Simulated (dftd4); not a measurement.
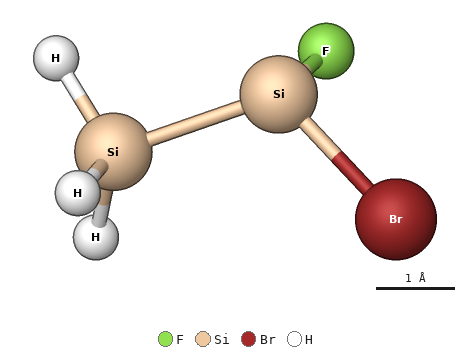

The input geometry (ball-and-stick view, seen at a tilt). Bond lengths as drawn: Br–Si 2.26 Å, F–Si 1.63 Å, H–Si 1.46 to 1.61 Å and Si–Si 2.31 Å.

**Dispersion calculation of Si$_{2}$H$_{3}$BrF**

- system: Si$_{2}$H$_{3}$BrF, multiplicity 2, SMILES F[Si]([SiH3])Br
- method: D4 (r2scan0) (dftd4 4.2.0)

A bond length was changed on purpose from its optimised value.

## Input file (mol.mol)
```

     RDKit          3D

  7  6  0  0  0  0  0  0  0  0999 V2000
   -0.1612   -2.1373    0.8851 F   0  0  0  0  0  0  0  0  0  0  0  0
   -0.9883   -0.8296    0.3812 Si  0  0  0  0  0  3  0  0  0  0  0  0
    0.5450    0.8680    0.0749 Si  0  0  0  0  0  4  0  0  0  0  0  0
   -1.8610   -1.6958   -1.5104 Br  0  0  0  0  0  0  0  0  0  0  0  0
   -0.2586    1.9814   -0.4269 H   0  0  0  0  0  0  0  0  0  0  0  0
    1.0432    1.1580    1.4190 H   0  0  0  0  0  0  0  0  0  0  0  0
    1.7947    0.6339   -0.9129 H   0  0  0  0  0  0  0  0  0  0  0  0
  2  1  1  0
  3  2  1  0
  4  2  1  0
  5  3  1  0
  6  3  1  0
  7  3  1  0
M  RAD  1   2   2
M  END
$$$$
```

Run as:
```bash
dftd4 mol.mol --func r2scan0 --json
```

## The program's output
```
dftd4 version 4.2.0

Rational (Becke-Johnson) damping: r2scan0-D4-ATM
---------------------
  s6         1.0000
  s8         0.8992
  s9         1.0000
  a1         0.4778
  a2         5.8779
 alp        16.0000
--------------------

Dispersion energy:      -1.9463658894829E-03 Eh

[Info] Dispersion energy written to .EDISP
[Info] JSON dump of results written to 'dftd4.json'
```

## Summary

- outcome: converged
- dispersion energy: −0.001946 hartree
- hardware: 1 thread of Intel Xeon (Sapphire Rapids), 192 GiB of memory available, shared host
- peak memory: 0.07 GiB

Run time: the dftd4 run behind this (7 atoms in its input) took 0.02 s of wall time on one thread of Intel Xeon Platinum 8488C (Sapphire Rapids). The machine was shared with other jobs.
